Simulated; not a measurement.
# TiMo4: the cost of one run

Computed with an electronic-structure code (DFT PBE, scalar-relativistic, plane waves, PAW, unless a step names another level, unless a step's input says otherwise).

1 further run of the same task is left out (it didn't finish). Runs told in other sessions of the task aren't counted.

### Step 1. The system as given

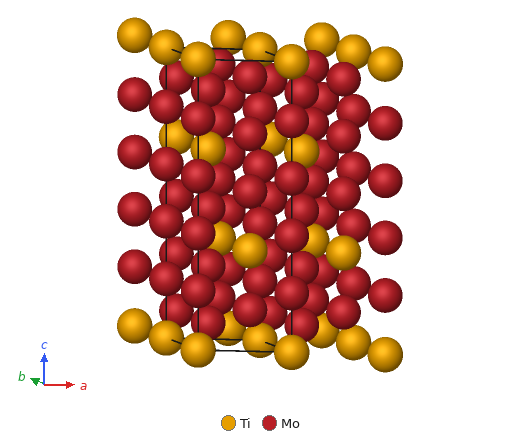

Start, viewed slightly off an axis; titanium amber, molybdenum red. 2×2×1 cells are drawn. Atoms on the faces are drawn again on the opposite ones. The cell drawn here is the conventional one.

As a file:

```xyz
5
Lattice="2.2290 1.2869 4.5787 -2.2290 1.2869 4.5787 0.0000 -2.5738 4.5787" Properties=species:S:1:pos:R:3 pbc="T T T"
Ti    0.0000    0.0000    0.0000
Mo    0.0000    0.0000    2.7996
Mo    0.0000    0.0000    8.2183
Mo    0.0000    0.0000   10.9364
Mo    0.0000    0.0000    5.5177
```

It came out lowest among 15 distinct ends of the trial cells. At a tolerance of 0.05 Å it has space group R-3m (No. 166).

### Step 2. Tight relaxation for the response runs, on the response runs' mesh and smearing

File input.yaml:

```yaml
crystal:
  lattice:
    - [2.2289587084, 1.2868899103, 4.5786672362]
    - [-2.2289587084, 1.2868899103, 4.5786672362]
    - [0.0, -2.5737798206, 4.5786672362]
  atoms:
    - { symbol: Ti, position: [0.0, 0.0, 0.0] }
    - { symbol: Mo, position: [0.2038135822, 0.2038135822, 0.2038135822] }
    - { symbol: Mo, position: [0.5983024299, 0.5983024299, 0.5983024299] }
    - { symbol: Mo, position: [0.7961864178, 0.7961864178, 0.7961864178] }
    - { symbol: Mo, position: [0.4016975701, 0.4016975701, 0.4016975701] }
basis:
  ecutwfc: 420
kpoints:
  mp_grid: { grid: [12, 12, 12] }
hamiltonian:
  xc: pbe
scf:
  occupations: { method: gaussian, width: 0.1 }
output:
  forces: true
  stress: true
  eigenvalues: true
relax:
  adjacent_minimum: "off"
  f_tol: 0.001
  max_steps: 60
  cell: { stress_tol: 0.01 }
```

Run with:

```
$ dft run input.yaml --threads 3 --pin off --max-ram 7680MiB --backend cpu --events-out ev --progress --plain --runs-dir out
```

Q: Estimate wall time and peak memory on 3 threads of Arm Neoverse V2, shared host.

About 48 s, with a peak of 0.73 GiB.
